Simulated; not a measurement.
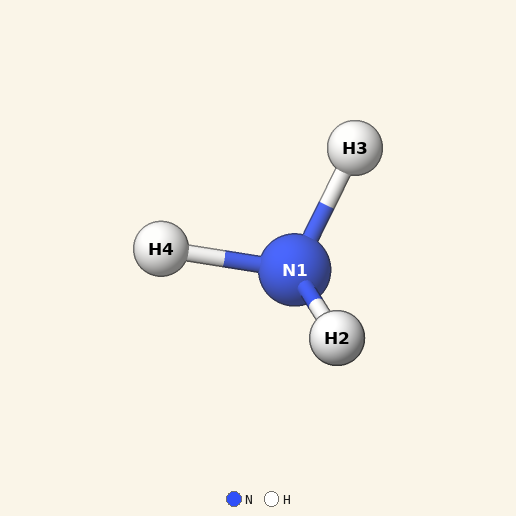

The atoms are numbered. The computed structure is the end point of a PBE0-D4/def2-TZVP optimisation.

Which atoms are bonded, and how long are the bonds?

```
 bond  length (Å)
N1–H2       1.013
N1–H3       1.013
N1–H4       1.013
```

Timing: the PBE0-D4/def2-TZVP relaxation behind this (4 atoms in its input) needed 0.8 s of wall time on 4 threads of Arm Neoverse V1. The host was shared, and the program was a development build.
